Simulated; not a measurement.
# Al-Os-Al stack of (111) layers: lattice stability ahead of a resistivity run

Question: is the lattice of Al-Os-Al stack of (111) layers stable, and if so, what are its coupling constant and resistivity?

Program: an electronic-structure code. Level of theory: DFT LDA, scalar-relativistic, plane waves, PAW; PAW set soft_1. Results are calculated unless marked as measured.

## (1) The starting structure

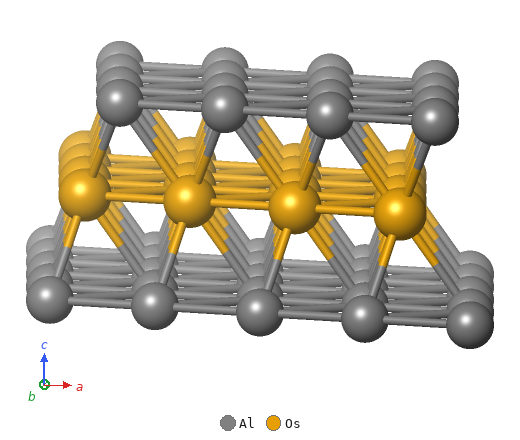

The starting structure, seen nearly edge on (aluminium grey, osmium orange). 4×4×1 cells are drawn. Some periodic images of atoms are drawn too.

The cell holds 3 atoms: 2 Al and 1 Os. Cell: a = 2.709 Å, b = 2.709 Å, c = 15.425 Å, α = 90.0°, β = 90.0°, γ = 120.0°. Vacuum lies along c.

## (2) A first look on a coarse mesh

A single point on a coarse mesh shows the starting pressure, whether the crystal is a metal and what a step costs.

File input.yaml:

```yaml
crystal:
  lattice:
    - [2.70946, 0.0, 0.0]
    - [-1.35473, 2.34646, 0.0]
    - [0.0, 0.0, 15.42453]
  atoms:
    - { symbol: Al, position: [0.0, 0.0, 0.3565748] }
    - { symbol: Os, position: [0.33333333, 0.66666667, 0.5] }
    - { symbol: Al, position: [0.66666667, 0.33333333, 0.6434252] }
  periodic: [true, true, false]
kpoints:
  mp_grid: { grid: [9, 9, 1] }
hamiltonian:
  xc: lda
  pseudopotentials: { kind: paw, paw: { folder: soft_1 }, xc_functional: pbe }
scf:
  occupations: { method: gaussian, width: 0.1 }
output:
  forces: true
  stress: true
  eigenvalues: true
```

Command:

```bash
dft run input.yaml --threads 4 --pin off --max-ram 12288MiB --backend cpu --events-out ev --progress --plain --runs-dir out
```

Numbers of over 12 decimals in the logs are rounded to 6 here.

Log:

```text
[the first part of the log is left out]
Entropy (-TS):   -0.010908 eV (-3.636 meV/atom)
Fermi energy:    -4.208226 eV
--- Per-component energies (eV) ---
  E_band       = -591.476460
  E_kinetic    = 538.507145
  E_local      = -47970.031612  (includes V_loc(G=0)·N_el)
  E_nonlocal   = 225.945222
  E_hartree    = 23591.315179
  E_xc         = -306.903768
  E_vxc        = -304.510958  (∫ρ·V_xc dr)
  E_paw        = -9673.173989  (= ΣΔE_a)
  E_vpaw       = -264.002230  (= ΣTr[D̂ρ^β])
  E_aug_tail   = 0.000411  (compensation charges beyond the density's cutoff)
  E_ewald      = 21449.207337
  E_core_change = 0.474256  (= ΣΔE_core)
  E_smearing   = -0.010908  (= −TS)
  E_closure    = 0.000000  (closes the sum)
  Σ components = -12144.670729   (vs F -12144.670729, Δ=0.00e0)
--- Forces (eV/Å), atoms counted from 1 ---
  atom   1  Al     0.00000000    -0.00000000     0.54969375
  atom   2  Os     0.00000000     0.00000000     0.00000000
  atom   3  Al    -0.00000000     0.00000000    -0.54969375
  max |Σ_I F_I| component: 1.11e-16 eV/Å
--- 2D stress c σ (N/m, compression-positive) ---
       -1.504214       0.000000       0.000000
        0.000000      -1.504214       0.000000
        0.000000       0.000000       0.000000
  P = ½ c Tr σ = -1.5042 N/m
--- Band table (eV; the first three rows and the last of 12) ---
  k-point 0: bands = ["-90.3116", "-49.6126", "-49.2868", "-49.2868", "-14.9218", "-13.2833", "-11.2426", "-7.5097", "-6.5890", "-6.4897", "-6.4897", "-3.6106", "-3.6106", "-1.4848", "-0.8349"]
  k-point 1: bands = ["-90.3040", "-49.5985", "-49.3866", "-49.3103", "-14.5252", "-13.0071", "-10.7871", "-7.2716", "-6.9169", "-6.6485", "-6.0520", "-3.7724", "-3.7544", "-1.2078", "-0.3526"]
  k-point 2: bands = ["-90.2845", "-49.6344", "-49.5628", "-49.3692", "-13.4301", "-12.2206", "-9.7347", "-7.4560", "-7.0626", "-6.5481", "-4.8206", "-4.1533", "-3.5366", "-0.4344", "0.7267"]
  k-point 11: bands = ["-90.2374", "-49.8639", "-49.8639", "-49.4761", "-8.5415", "-8.5415", "-7.8000", "-7.8000", "-7.7790", "-5.2887", "-3.9793", "-3.9793", "-2.2589", "-2.0056", "-2.0056"]
```

Elapsed: 1.6 s, on 4 threads of Arm Neoverse V1, shared host; peak memory 0.42 GiB.

Numbers from this step:

```yaml
metallic_on_mesh: yes
gap_on_the_k_mesh: 0 eV
```

## (3) Relaxation

Lattice constant and positions set the bands and the force constants, so the cell is relaxed first.

input.yaml: that of step 2 with these lines changed.

```diff
@@ -11,3 +11,3 @@
 kpoints:
-  mp_grid: { grid: [9, 9, 1] }
+  mp_grid: { grid: [12, 12, 1] }
 hamiltonian:
@@ -21 +21,6 @@
   eigenvalues: true
+relax:
+  adjacent_minimum: "off"
+  f_tol: 0.005
+  max_steps: 80
+  cell: { stress_2d_tol: 0.02 }
```

Log:

```text
Warning: crystal.periodic: the lattice vector that does not repeat stood 0.000° off the slab's normal, 15.425 Å along it as the deck builds it. The run solves the slab on a vector along the normal, 32.649 Å long, with every atom where it was (on the deck's vector they left 11.00 Å outside them, and the widest stretch free of ions among them is 2.21 Å). A fractional position that the run reports is one of the run's ce [...]
crystal.periodic: the lattice vector that does not repeat stood 0.000° off the slab's normal, 15.425 Å along it as the deck builds it. The run solves the slab on a vector along the normal, 32.649 Å long, with every atom where it was (on the deck's vector they left 11.00 Å outside them, and the widest stretch free of ions among them is 2.21 Å). A fractional position that the run reports is one of the run's cell, which [...]
[...]
Crystal: 3 atoms, lattice volume = 207.571 Å³
Basis set: ecut = 420 eV, 4099 PW (Γ)
Bands: 15, of which v1, the nominal top of the filled ones, is band 11 counted from 1 (10 counted from 0)
Symmetry: 12 space group operations
[...]
k-points: 19 of 144
[...]
SCF iter   1: F=—  HF=-12145.859750 eV  |F-HF|=—  |Δ(HF+E_count)|=         —  Δρ=2.27e-2  dr2=9.35e0  ethr=3.10e-3  ⟨swp⟩=15.8  Hψ=3344  notcnv=0
[...]
SCF iter  11: F=-12144.641202 eV  HF=-12144.641202 eV  |F-HF|=2.21e-8  |Δ(HF+E_count)|=   1.14e-7  Δρ=3.71e-6  dr2=2.83e-8  ethr=4.55e-10  ⟨swp⟩=12.9  Hψ=2240  notcnv=0
SCF 1 converged in 11 iterations: F = -12144.641202 eV  dr2 = 2.83e-8
[...]
relax step   1: F+E_penalty+E_count = -12144.64120229 eV  Δ(F+E_penalty+E_count) = +0.000e0 eV  max|allowed force component| = 6.855e-1 eV/Å  Δτ_max = 0.0000 Å  P = -0.845 N/m  Ω = 207.571 Å³  fix = [c, alpha, beta]  reactions: c -0.000 N/m  (11 SCF iters, dr2 threshold 1.00e-7 eV, accepted)
Crystal: 3 atoms, lattice volume = 208.753 Å³
[...]
SCF iter   1: F=—  HF=-12144.854140 eV  |F-HF|=—  |Δ(HF+E_count)|=         —  Δρ=1.09e-2  dr2=1.01e0  ethr=3.10e-3  ⟨swp⟩=14.4  Hψ=2700  notcnv=0
[...]
SCF iter   7: F=-12144.754639 eV  HF=-12144.754639 eV  |F-HF|=1.76e-10  |Δ(HF+E_count)|=   1.01e-7  Δρ=2.22e-6  dr2=7.74e-9  ethr=1.23e-9  ⟨swp⟩=5.6  Hψ=1376  notcnv=0
SCF 2 converged in 7 iterations: F = -12144.754639 eV  dr2 = 7.74e-9
relax step   2: F+E_penalty+E_count = -12144.75463936 eV  Δ(F+E_penalty+E_count) = -1.134e-1 eV  max|allowed force component| = 6.699e-2 eV/Å  Δτ_max = 0.1561 Å  P = +4.299 N/m  Ω = 208.753 Å³  energy of the carried Pulay correction = -6.536e-5 eV  fix = [c, alpha, beta]  reactions: c +0.000 N/m  (7 SCF iters, dr2 threshold 3.00e-7 eV, accepted)
Crystal: 3 atoms, lattice volume = 215.214 Å³
Basis set: ecut = 420 eV, 4195 PW (Γ)
iter 1 solved again at ethr=2.47e-4 eV; its pass at ethr=3.10e-3 eV (dr2=5.44e-2 eV) is discarded
[...]
SCF iter   7: F=-12144.781182 eV  HF=-12144.781182 eV  |F-HF|=1.06e-8  |Δ(HF+E_count)|=   3.50e-8  Δρ=3.55e-6  dr2=2.97e-8  ethr=1.36e-9  ⟨swp⟩=6.8  Hψ=1257  notcnv=0
SCF 3 converged in 7 iterations: F = -12144.781182 eV  dr2 = 2.97e-8
relax step   3: F+E_penalty+E_count = -12144.78118160 eV  Δ(F+E_penalty+E_count) = -2.654e-2 eV  max|allowed force component| = 4.418e-2 eV/Å  Δτ_max = 0.0344 Å  P = +0.691 N/m  Ω = 215.214 Å³  energy of the carried Pulay correction = -4.161e-4 eV  fix = [c, alpha, beta]  reactions: c +0.000 N/m  (7 SCF iters, dr2 threshold 3.00e-7 eV, accepted)
[...]
relax step   4: F+E_penalty+E_count = -12144.78172541 eV  Δ(F+E_penalty+E_count) = -5.438e-4 eV  max|allowed force component| = 1.924e-2 eV/Å  Δτ_max = 0.0042 Å  P = -0.051 N/m  Ω = 216.007 Å³  energy of the carried Pulay correction = -4.585e-4 eV  fix = [c, alpha, beta]  reactions: c -0.000 N/m  (5 SCF iters, dr2 threshold 3.00e-7 eV, accepted)
[...]
relax step   5: F+E_penalty+E_count = -12144.78177458 eV  Δ(F+E_penalty+E_count) = -4.917e-5 eV  max|allowed force component| = 1.320e-3 eV/Å  Δτ_max = 0.0033 Å  P = +0.009 N/m  Ω = 216.117 Å³  energy of the carried Pulay correction = -4.643e-4 eV  fix = [c, alpha, beta]  reactions: c +0.000 N/m  (6 SCF iters, dr2 threshold 2.31e-8 eV, accepted)
[...]
relax step   6: F+E_penalty+E_count = -12144.78238180 eV  Δ(F+E_penalty+E_count) = -6.072e-4 eV  max|allowed force component| = 1.096e-3 eV/Å  Δτ_max = 0.0000 Å  P = +0.024 N/m  Ω = 216.117 Å³  fix = [c, alpha, beta]  reactions: c +0.000 N/m  stress off target by 2.39e-2 N/m on what of the cell is left free  SCF on the basis re-selected at this cell (its energy is not comparable with the rows above)  (7 SCF iters)
[...]
relax step   7: F+E_penalty+E_count = -12144.78238058 eV  Δ(F+E_penalty+E_count) = +1.218e-6 eV  max|allowed force component| = 1.081e-5 eV/Å  Δτ_max = 0.0000 Å  P = +0.001 N/m  Ω = 216.153 Å³  energy of the carried Pulay correction = -2.012e-6 eV  fix = [c, alpha, beta]  reactions: c +0.000 N/m  (5 SCF iters, dr2 threshold 6.88e-10 eV, accepted)
[...]
SCF iter   1: F=—  HF=-12144.782397 eV  |F-HF|=—  |Δ(HF+E_count)|=         —  Δρ=1.15e-6  dr2=1.11e-9  ethr=1.78e-7  ⟨swp⟩=6.6  Hψ=4459  notcnv=0
eigensolver tolerance schedule: the retry pair's looser diagonalisation over-reported the residual by 35372.67 of it (diagonalisation noise at an unbounded share of the residual, at the tolerance the schedule requests for it); recorded, not acted on — ethr = c·dr2/N_el stays at c = 1.0e-1
SCF iter   2: F=—  HF=-12144.782385 eV  |F-HF|=—  |Δ(HF+E_count)|=   1.19e-5  Δρ=1.13e-6  dr2=1.57e-9  ethr=5.04e-12  ⟨swp⟩=7.0  Hψ=1321  notcnv=0
[...]
SCF iter   7: F=-12144.782385 eV  HF=-12144.782385 eV  |F-HF|=3.46e-11  |Δ(HF+E_count)|=  3.64e-12  Δρ=2.35e-8  dr2=3.67e-13  ethr=1.00e-12  ⟨swp⟩=14.5  Hψ=2441  notcnv=0
SCF 8 converged in 7 iterations: F = -12144.782385 eV  dr2 = 3.67e-13
relax step   8: F+E_penalty+E_count = -12144.78238459 eV  Δ(F+E_penalty+E_count) = -4.008e-6 eV  max|allowed force component| = 8.658e-6 eV/Å  Δτ_max = 0.0000 Å  P = +0.001 N/m  Ω = 216.153 Å³  fix = [c, alpha, beta]  reactions: c +0.000 N/m  stress off target by 6.94e-4 N/m on what of the cell is left free  SCF on the basis re-selected at this cell (its energy is not comparable with the rows above)  (7 SCF iters)
[...]
SCF converged after 7 iterations
Free energy (F): -12144.782385 eV
[...]
Internal energy: -12144.773324 eV  (E = F + TS)
E sigma→0 (E₀):  -12144.777854 eV
Entropy (-TS):   -0.009061 eV (-3.020 meV/atom)
Fermi energy:    -4.264267 eV
[...]
--- 2D stress c σ (N/m, compression-positive) ---
        0.000694       0.000000      -0.000000
        0.000000       0.000694       0.000000
       -0.000000       0.000000       0.000000
  P = ½ c Tr σ = 0.0007 N/m
--- Band table (eV; the first three rows and the last of 19) ---
  k-point 0: bands = [... 7 lower, -7.0995, -6.7002, -6.7002, -6.2143, -4.1012, -4.1012, -1.1351, -0.6957]
  k-point 1: bands = [... 7 lower, -6.9862, -6.9376, -6.4702, -6.3447, -4.1958, -4.0442, -0.9810, -0.4470]
  k-point 2: bands = [... 7 lower, -7.4672, -6.7259, -6.6102, -5.8037, -4.4410, -3.7817, -0.5338, 0.1943]
  k-point 18: bands = [... 7 lower, -8.2283, -8.2283, -5.4116, -3.8401, -3.8401, -2.1813, -2.1813, -1.9891]
--- Relaxed structure (6 steps of the walk, 6 accepted, 2 SCFs on fresh bases) ---
  F+E_penalty+E_count = -12144.78238459 eV   max|allowed force component| = 8.658e-6 eV/Å   (the final SCF, on the basis selected at the relaxed cell)
  cell:  # Å, volume = 216.1530 Å³
    - [2.764903, 0.0, 0]
    - [-1.382451, 2.394476, 0]
    - [0, 0, 32.649065200624]
  atoms:
    - { symbol: Al, position: [8.975015352095646e-18, 0, 0.174268] }
    - { symbol: Os, position: [0.333333, 0.666667, 0.236217] }
    - { symbol: Al, position: [0.666667, 0.333333, 0.298166] }
```

Elapsed: 12 s, on 4 threads; peak memory 0.48 GiB.

Step by step:

| step | energy less that of the first step (eV) | largest force component (eV/Å) | volume (Å³) |
| --- | --- | --- | --- |
| 1 | 0.0000 | 0.6855 | 207.57 |
| 2 | -0.1134 | 0.0670 | 208.75 |
| 3 | -0.1400 | 0.0442 | 215.21 |
| 4 | -0.1405 | 0.0192 | 216.01 |
| 5 | -0.1406 | 0.0013 | 216.12 |
| 6* | -0.1412 | 0.0011 | 216.12 |
| 7 | -0.1412 | 0.0000 | 216.15 |
| 8* | -0.1412 | 0.0000 | 216.15 |

Relaxation steps marked * repeat the geometry before them on a plane-wave basis chosen anew for their cell, so energy and pressure can jump there.

The run keeps the 12 symmetry operations that it works with, so distortions that break them were not tested.

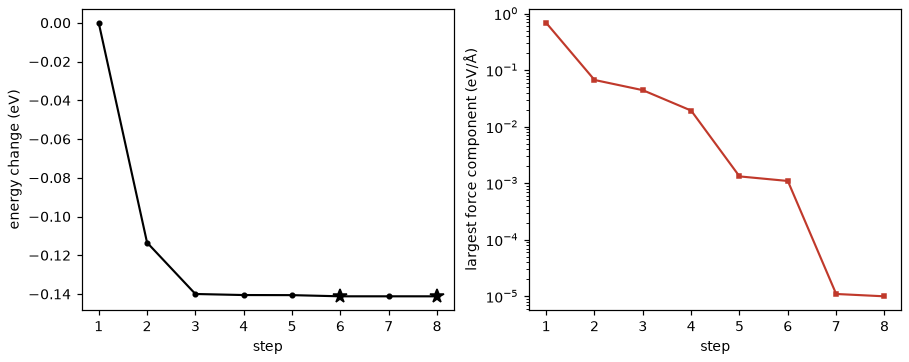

Energy and largest force along the relaxation. Stars mark steps on a basis chosen anew.

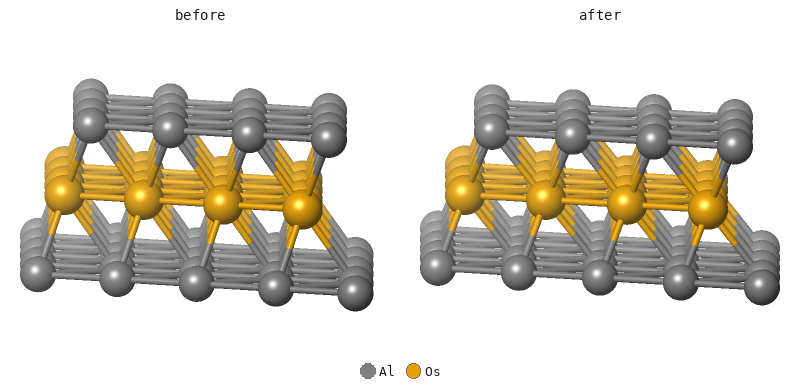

The structure before and after the relaxation, drawn at the same scale.

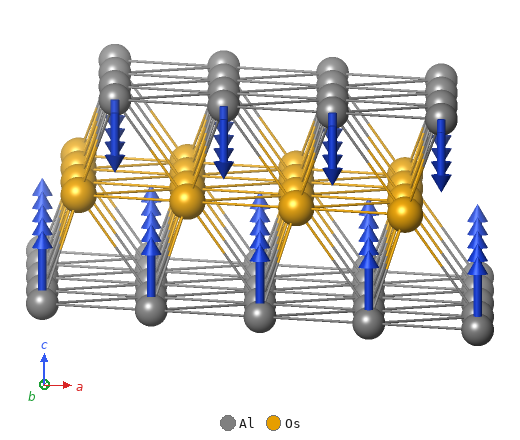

Displacements in the relaxation, exaggerated, measured against the changing cell; the longest in the cell stands for 0.19 Å. 4×4×1 cells are drawn. Some periodic images of atoms are drawn too.

| cell as run | before | after | change |
| --- | --- | --- | --- |
| a (Å) | 2.709 | 2.765 | +2.0 % |
| b (Å) | 2.709 | 2.765 | +2.0 % |

The atoms that moved most (Å, along periodic axes as changes of fractional coordinates times the final cell, across vacuum about the mean position):

| atom | dx | dy | dz | length |
| --- | --- | --- | --- | --- |
| Al3 | 0.000 | 0.000 | -0.190 | 0.190 |
| Al1 | 0.000 | 0.000 | 0.190 | 0.190 |

Final coordinates:

```xyz
3
Lattice="2.7649 0.0000 0.0000 -1.3825 2.3945 0.0000 0.0000 0.0000 32.6491" Properties=species:S:1:pos:R:3
Al    0.0000    0.0000    5.6897
Os    0.0000    1.5963    7.7123
Al    1.3825    0.7982    9.7348
```

The cell grew by 2.0 % in its periodic edges. First to last step the energy falls by 0.141 eV, across changes of basis; the largest move, 0.19 Å, is that of Al3 and 1 other atom alike.

## (4) Tight relaxation

No force is left; the cell is relaxed once more with another smearing and tight thresholds.

input.yaml, the sections that differ from step 3:

```yaml
crystal:
  lattice:
    - [2.764902986, 0.0, 0.0]
    - [-1.382451493, 2.3944762249, 0.0]
    - [0.0, 0.0, 32.6490652006]
  atoms:
    - { symbol: Al, position: [0.0, 0.0, 0.1742679601] }
    - { symbol: Os, position: [0.3333333333, 0.6666666667, 0.2362170234] }
    - { symbol: Al, position: [0.6666666667, 0.3333333333, 0.2981660868] }
  periodic: [true, true, false]
scf:
  occupations: { method: methfessel_paxton, width: 0.2 }
relax:
  adjacent_minimum: "off"
  f_tol: 0.001
  max_steps: 60
  cell: { stress_2d_tol: 0.002 }
# kpoints, hamiltonian, output: as in step 3
```

Log:

```text
[the first part of the log is left out]
  E_paw        = -9673.683961  (= ΣΔE_a)
  E_vpaw       = -264.661303  (= ΣTr[D̂ρ^β])
  E_aug_tail   = 0.000460  (compensation charges beyond the density's cutoff)
  E_ewald      = 20809.738212
  E_core_change = 0.474256  (= ΣΔE_core)
  E_smearing   = 0.000010  (= −TS)
  E_closure    = -0.000000  (closes the sum)
  Σ components = -12144.778778   (vs F -12144.778778, Δ=0.00e0)
[...]
--- 2D stress c σ (N/m, compression-positive) ---
        0.000281       0.000000       0.000000
        0.000000       0.000281       0.000000
        0.000000       0.000000       0.000000
  P = ½ c Tr σ = 0.0003 N/m
--- Band table (eV; the first three rows and the last of 19) ---
[...]
--- Relaxed structure (5 steps of the walk, 4 accepted, 1 SCFs on fresh bases) ---
[...]
cell:  # Å, volume = 216.3828 Å³
    - [2.766373, 0.0, 0]
    - [-1.383186, 2.395749, 0]
    - [0, 0, 32.6490652006]
  atoms:
    - { symbol: Al, position: [0, 0, 0.174349] }
    - { symbol: Os, position: [0.333333, 0.666667, 0.236217] }
    - { symbol: Al, position: [0.666667, 0.333333, 0.298085] }
```

The job ended after 8.7 s (4 threads; peak memory 0.48 GiB; 32 s of CPU time).

Little changed from the start: no atom moved by 0.005 Å and no cell edge by 0.1 %.

(Part 1 of 3 ends here.)

[Logs are printed without paths, hosts, clocks, repeated set-up lines and the standing remarks that a program may print on its own settings, such as how far it seeks lower states.]

[Hosts, paths, dates, database ids (printed as entryN), source tags and the programs' standing remarks are cut or masked in the printed files.]
